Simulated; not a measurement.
B$_{5}$W (6 atoms in the cell), run with an electronic-structure code.

```
crystal:
  lattice:
    - [3.44717178, 0.0, 0.0]
    - [-1.72358589, 2.98533833, 0.0]
    - [0.0, 0.0, 4.66122591]
  atoms:
    - { symbol: B, position: [0.5, 0.0, 0.0] }
    - { symbol: B, position: [0.0, 0.5, 0.0] }
    - { symbol: B, position: [0.5, 0.5, 0.0] }
    - { symbol: B, position: [0.0, 0.0, 0.641670255] }
    - { symbol: B, position: [0.0, 0.0, 0.358329745] }
    - { symbol: W, position: [0.0, 0.0, 0.0] }
basis:
  ecutwfc: 420
kpoints:
  mp_grid: { grid: [12, 12, 6] }
hamiltonian:
  xc: pbe
scf:
  occupations: { method: gaussian, width: 0.1 }
  max_iter: 60
output:
  forces: true
  eigenvalues: true
  stress: true
```

Command:
```bash
dft run input.yaml --threads 1 --pin off --max-ram 2560MiB --backend cpu --events-out ev --progress --plain --runs-dir out
```

> Will this run converge, and how?

Converged, in 8 iterations. The residual falls at every step. The input holds a fault (a lattice far too small). The SCF closed all the same, which doesn't make the results meaningful for the real system.

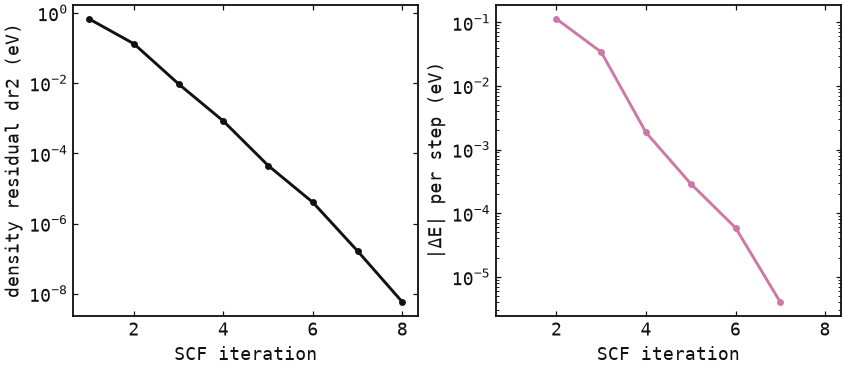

SCF iterations of a calculation: density residual dr2, step-to-step change of the Harris–Foulkes energy. Energy differences below 3 × 10⁻⁶ eV aren't drawn. The starting density is a sum of atomic densities corrected by a trained network.

Cost: the run behind this (6 atoms in its input) took 4.7 s on one thread of Arm Neoverse V1, with a peak memory of 0.33 GiB. The host was shared, and the program was a development build.
